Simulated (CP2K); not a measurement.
**Si3H6O (SMILES O[SiH]1[SiH2][SiH2]1): PM6**

Aim: the energy difference between two shapes of Si3H6O at PM6, from 2 runs. 

The results are computed with CP2K 2026.2.

3 further runs of the same task are left out: 1 that didn't finish, 2 set aside as unsound or not needed.

**1. Starting point**

Si3H6O has 10 atoms, charge 0, and is taken as a singlet. As SMILES, `O[SiH]1[SiH2][SiH2]1`. The coordinates come from a GFN2-xTB relaxation. This is one conformer, not always the lowest.

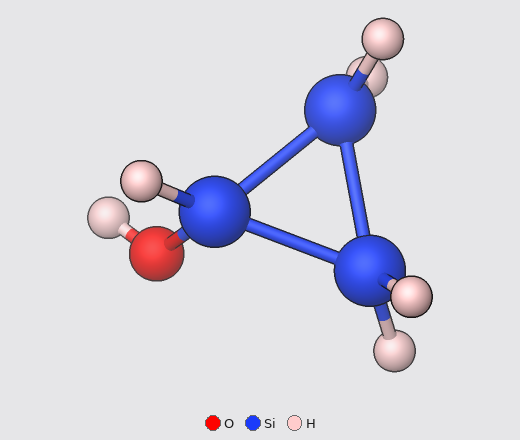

The structure, seen from a chosen angle (oxygen red, silicon blue, hydrogen pink).

**2. Energy and forces at PM6**

Contents of molecule.inp:

```
&GLOBAL
 PROJECT_NAME molecule
 RUN_TYPE ENERGY_FORCE
 PRINT_LEVEL MEDIUM
&END GLOBAL
&FORCE_EVAL
 METHOD QUICKSTEP
 &DFT
  CHARGE 0
  MULTIPLICITY 1
  # Quickstep
  &QS
   METHOD PM6
   EPS_DEFAULT 1.0E-10
   &SE
    &COULOMB
     CUTOFF [angstrom] 50
     RC_RANGE [angstrom] 0
    &END COULOMB
    &EXCHANGE
     CUTOFF [angstrom] 50
     RC_RANGE [angstrom] 0
    &END EXCHANGE
   &END SE
  &END QS
  # cluster boundary conditions
  &POISSON
   PERIODIC NONE
   POISSON_SOLVER ANALYTIC
  &END POISSON
  &SCF
   SCF_GUESS ATOMIC
   EPS_SCF 1.0E-06
   MAX_SCF 30
   &OT ON
    MINIMIZER DIIS
    PRECONDITIONER FULL_SINGLE_INVERSE
   &END OT
   &OUTER_SCF
    EPS_SCF 1.0E-06
    MAX_SCF 5
   &END OUTER_SCF
  &END SCF
  &PRINT
   &MOMENTS
    PERIODIC F
    REFERENCE COM
    MAX_MOMENT 1
   &END MOMENTS
   &MO_CUBES
    NLUMO 1
    NHOMO -1
    WRITE_CUBE F
   &END MO_CUBES
   &HIRSHFELD OFF
   &END HIRSHFELD
  &END PRINT
 &END DFT
 &SUBSYS
  # box in angstrom
  &CELL
   ABC [angstrom] 12.5 11.8 12.2
   PERIODIC NONE
  &END CELL
  &COORD
   O     -1.230010     0.408760    -1.763290
   Si    -1.098240     0.198360    -0.137670
   Si     0.504280    -1.436720     0.295210
   Si     1.008360     0.847090     0.676820
   H     -1.435670     1.257050    -2.146360
   H     -2.342370     0.732230     0.445940
   H      0.978620    -2.301110    -0.793590
   H      0.220870    -2.367410     1.399700
   H      1.269380     1.195200     2.080870
   H      2.124770     1.466540    -0.057630
  &END COORD
  &TOPOLOGY
   &CENTER_COORDINATES
   &END CENTER_COORDINATES
  &END TOPOLOGY
 &END SUBSYS
 &PRINT
  &FORCES ON
  &END FORCES
 &END PRINT
&END FORCE_EVAL
```

Command:

```bash
$ OMP_NUM_THREADS=1 cp2k.psmp -i molecule.inp -o molecule.out
```

Standard output, shortened:

```text
CP2K| version string:                                       CP2K version 2026.2
[...]
 GLOBAL| Method name                                                        CP2K
[...]
 GLOBAL| Run type                                                   ENERGY_FORCE
[...]
                             - Atoms:                                         10
[...]
                             - Spherical basis functions:                     37
[...]
 Number of electrons:                                                         24
[...]
     1 OT DIIS     0.80E-01    0.0     0.23759849       -17.4739146502 -1.75E+01
[...]
    16 OT DIIS     0.80E-01    0.0     0.00000095       -21.7164449216 -6.12E-10
  *** SCF run converged in    16 steps ***
  Core-core repulsion energy [eV]:                           1078.18359694654964
  Core Hamiltonian energy [eV]:                              -928.21545884847262
  Two-electron integral energy [eV]:                        -1481.80531372065275
  Electronic energy [eV]:                                   -1669.11811570879922
  Total energy [eV]:                                         -590.93451876224935
  Atomic reference energy [eV]:                               590.13333391852791
  Heat of formation [kcal/mol]:                               -18.47576287466217
[...]
 SE_DIPOLE| Moment [Debye]          0.84463700      -1.41060498       0.12358552
 SE_DIPOLE| Derivative [a.u.]       0.00000000       0.00000000       0.00000000
 *** WARNING in qs_scf_post_se.F:140 :: Printing of MO cube files not ***
 *** implemented for Semi-Empirical method.                           ***
 ENERGY| Total FORCE_EVAL ( QS ) energy [hartree]            -21.716444921734269
 FORCES| Atomic forces [hartree/bohr]
 FORCES|   Atom     x               y               z               |f|
 FORCES|      1 -8.60950698E-03  2.16947826E-02 -9.70237090E-03   2.52769302E-02
 FORCES|      2  5.62088711E-02 -1.89532424E-02  3.12305000E-02   6.70373532E-02
 FORCES|      3 -2.50140308E-02  5.26406835E-02  1.97731728E-03   5.83151188E-02
 FORCES|      4 -3.12952270E-02 -4.53033329E-02 -1.63542331E-02   5.74390473E-02
 FORCES|      5 -4.53188499E-04 -7.18157333E-03 -1.63966836E-02   1.79061891E-02
 FORCES|      6 -2.31523709E-03 -3.38094906E-03  2.90968994E-03   5.02567755E-03
 FORCES|      7  6.21034343E-03 -5.71165484E-03 -1.04942945E-02   1.34655703E-02
 FORCES|      8 -4.00730598E-04 -7.38199608E-03  1.13499097E-02   1.35452908E-02
 FORCES|      9 -1.01680218E-03  5.62552462E-03  1.39357429E-02   1.50627137E-02
 FORCES|     10  6.68550867E-03  7.95175799E-03 -8.45557782E-03   1.33948974E-02
 FORCES| Sum     8.67361738E-18  9.71445147E-17  4.02455846E-16
 FORCES| Total atomic force                                       4.14105055E-16
[...]
```

Wall time 0.48 s (1 thread of Arm Neoverse V2, shared host).

**3. The distorted shape at the same level**

Contents of job.inp:

```
&global
    project_name job
    run_type ENERGY_FORCE
    print_level MEDIUM
&end

&force_eval
    method Quickstep
    &dft
        &qs
            method PM6
            eps_default 1.0E-10
            &se
                &coulomb
                    cutoff [angstrom] 50
                    rc_range [angstrom] 0
                &end
                &exchange
                    cutoff [angstrom] 50
                    rc_range [angstrom] 0
                &end
            &end
        &end
        &poisson
            periodic NONE
            poisson_solver ANALYTIC
        &end
        &scf
            scf_guess ATOMIC
            eps_scf 1.0E-06
            max_scf 30
            &ot
                minimizer DIIS
                preconditioner FULL_SINGLE_INVERSE
            &end
            &outer_scf
                eps_scf 1.0E-06
                max_scf 5
            &end
        &end
        &print
            &moments
                periodic F
                reference COM
                max_moment 1
            &end
            &mo_cubes
                nlumo 1
                nhomo -1
                write_cube F
            &end
            &hirshfeld OFF
            &end
        &end
    &end
    &subsys
        &cell
            abc 12.5 11.8 12.3
            periodic NONE
        &end
        &coord
            O     -1.214590     0.398984    -1.744544
            Si    -1.086740     0.199304    -0.139730
            Si     0.474136    -1.429997     0.280812
            Si     1.051278     0.863221     0.688527
            H     -1.401307     1.273787    -2.152590
            H     -2.343558     0.752329     0.445665
            H      0.939340    -2.305317    -0.765712
            H      0.217849    -2.370853     1.417929
            H      1.270721     1.234290     2.109610
            H      2.128040     1.472267    -0.029472
        &end
        &topology
            &center_coordinates
            &end
        &end
    &end
    &print
        &forces ON
        &end
    &end
&end
```

Command:

```bash
$ OMP_NUM_THREADS=1 cp2k.psmp -i job.inp -o job.out
```

Standard output, shortened:

```text
CP2K| version string:                                       CP2K version 2026.2
[...]
 GLOBAL| Method name                                                        CP2K
[...]
 GLOBAL| Run type                                                   ENERGY_FORCE
[...]
                             - Atoms:                                         10
[...]
                             - Spherical basis functions:                     37
[...]
 Number of electrons:                                                         24
[...]
     1 OT DIIS     0.80E-01    0.0     0.23781608       -17.4688613890 -1.75E+01
[...]
    16 OT DIIS     0.80E-01    0.0     0.00000086       -21.7122833366 -3.16E-10
  *** SCF run converged in    16 steps ***
  Core-core repulsion energy [eV]:                           1078.31982697315561
  Core Hamiltonian energy [eV]:                              -927.86940392876511
  Two-electron integral energy [eV]:                        -1482.54339863661562
  Electronic energy [eV]:                                   -1669.14110324707303
  Total energy [eV]:                                         -590.82127627391742
  Atomic reference energy [eV]:                               590.13333391852791
  Heat of formation [kcal/mol]:                               -15.86432884897484
[...]
 SE_DIPOLE| Moment [Debye]          0.88105121      -1.47523503       0.34692981
 SE_DIPOLE| Derivative [a.u.]       0.00000000       0.00000000       0.00000000
 *** WARNING in qs_scf_post_se.F:140 :: Printing of MO cube files not ***
 *** implemented for Semi-Empirical method.                           ***
 ENERGY| Total FORCE_EVAL ( QS ) energy [hartree]            -21.712283336661336
[...]
```

Wall time 0.5 s (1 thread of Arm Neoverse V2, shared host).

**4. Summary of results**

Level: PM6.

| quantity | value |
| --- | --- |
| first shape: total energy | -21.71644 Eh |
| first shape: dipole moment | 1.65 D |
| first shape: heat of formation at this unrelaxed shape | -18.5 kcal/mol |
| first shape: largest force on an atom | 3.447 eV/Å |
| distorted shape: total energy | -21.71228 Eh |
| distorted shape: dipole moment | 1.75 D |
| distorted shape: heat of formation at this unrelaxed shape | -15.9 kcal/mol |
| distorted shape: largest force on an atom | 3.554 eV/Å |
| energy change with the atoms displaced | 0.113 eV |

**Reading.** With the atoms displaced the energy rises by 0.11 eV (2.6 kcal/mol). The first shape isn't relaxed at this level, so the change isn't measured from a minimum. The largest force (first shape) is 3.45 eV/Å: the shape isn't a stationary point for this species at this level.
